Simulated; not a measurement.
# HgPt2: one candidate structure

Aim: relax HgPt2 from this start, cadmium chloride type (R-3m, No. 166), and see where it ends.

Computed with an electronic-structure code (DFT PBE, scalar-relativistic, plane waves, PAW, unless a step's input says otherwise).

**1. The structure to begin with**

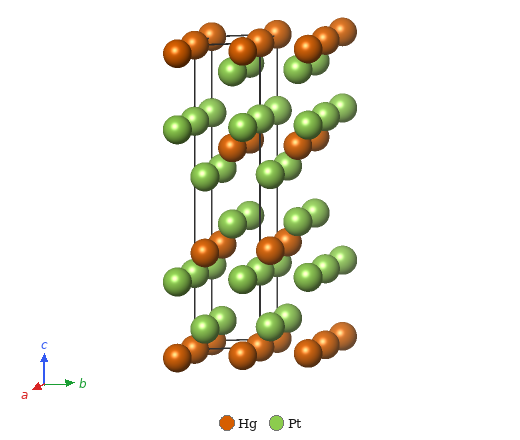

Start, viewed slightly off an axis; mercury orange, platinum green. 2×2×1 cells are drawn. Atoms on the faces are drawn again on the opposite ones. The cell drawn here is the conventional one.

Coordinates:

```cif
data_structure
_symmetry_space_group_name_H-M 'P 1'
_symmetry_Int_Tables_number 1
_cell_length_a 5.7030
_cell_length_b 5.7030
_cell_length_c 5.7030
_cell_angle_alpha 36.030
_cell_angle_beta 36.030
_cell_angle_gamma 36.030
_cell_volume 57.40
loop_
_atom_site_label
_atom_site_type_symbol
_atom_site_fract_x
_atom_site_fract_y
_atom_site_fract_z
_atom_site_occupancy
Hg1 Hg 0.00000 0.00000 0.00000 1
Pt1 Pt 0.75000 0.75000 0.75000 1
Pt2 Pt 0.25000 0.25000 0.25000 1
```

**2. A first look at the start**

Contents of input.yaml:

```yaml
crystal:
  lattice:
    - [1.7637473559, 1.0183000107, 5.3269682041]
    - [-1.7637473559, 1.0183000107, 5.3269682041]
    - [0.0, -2.0366000214, 5.3269682041]
  atoms:
    - { symbol: Hg, position: [0.0, 0.0, 0.0] }
    - { symbol: Pt, position: [0.75, 0.75, 0.75] }
    - { symbol: Pt, position: [0.25, 0.25, 0.25] }
basis:
  ecutwfc: 420
kpoints:
  mp_grid: { grid: [6, 6, 6] }
hamiltonian:
  xc: pbe
scf:
  occupations: { method: gaussian, width: 0.1 }
  lower_state_search: "off"
output:
  forces: true
  stress: true
  eigenvalues: true
```

Run with:

```bash
dft run input.yaml --threads 1 --pin off --max-ram 2560MiB --backend cpu --events-out ev --progress --plain --runs-dir out
```

The log of the run, shortened:

```text
Warning: RAYON_NUM_THREADS=1 ignored (pool sized by the plan → 1); use --threads N
[...]
Pseudopotentials: kind: paw
Pseudopotential: Hg, paw, valence charge 20, recommended cutoff 420 eV (normal), Hg.paw
Pseudopotential: Pt, paw, valence charge 18, recommended cutoff 420 eV (normal), Pt.paw
Functional definition: PBE
[...]
Crystal: 3 atoms, lattice volume = 57.404 Å³
Basis set: ecut = 420 eV, 1097 PW (Γ), FFT grids on a1−a3, a2−a3, a3, exchange–correlation on 48×48×80 points (8 copies of the dense FFT grid, shifted against one another)
Bands: 34, of which v1, the nominal top of the filled ones, is band 28 counted from 1 (27 counted from 0)
Symmetry: 12 space group operations
[...]
SCF iter   8: F=-38854.804257 eV  HF=-38854.804257 eV  |F-HF|=3.17e-9  |Δ(HF+E_count)|=   4.79e-8  Δρ=3.04e-6  dr2=4.60e-9  ethr=1.79e-10  ⟨swp⟩=8.4  Hψ=4193  notcnv=0
[...]
SCF converged after 8 iterations
Free energy (F): -38854.804257 eV
[...]
E sigma→0 (E₀):  -38854.794565 eV
Entropy (-TS):   -0.019383 eV (-6.461 meV/atom)
Fermi energy:    17.592715 eV
[...]
--- Forces (eV/Å), atoms counted from 1 ---
  atom   1  Hg    -0.00000000     0.00000000    -0.00000000
  atom   2  Pt     0.00000000    -0.00000000     6.66668087
  atom   3  Pt     0.00000000     0.00000000    -6.66668087
[...]
--- Stress (GPa, compression-positive) ---
       40.572412       0.000000       0.000000
        0.000000      40.572412       0.000000
        0.000000       0.000000      29.097373
  P = ⅓ Tr σ = 36.7474 GPa (367.474 kbar)
--- Band table (eV; the first three rows and the last of 32) ---
[...]
```

It took 3.6 s on 1 thread of Arm Neoverse V1, shared host; peak memory 0.34 GiB.

Read-out: pressure 36.7 GPa, largest force 6.67 eV/Å, gap on this mesh none (metal). With stress or forces this large, a rough relaxation on a coarse mesh goes ahead of the careful one.

(Continued in part 2 of 3.)
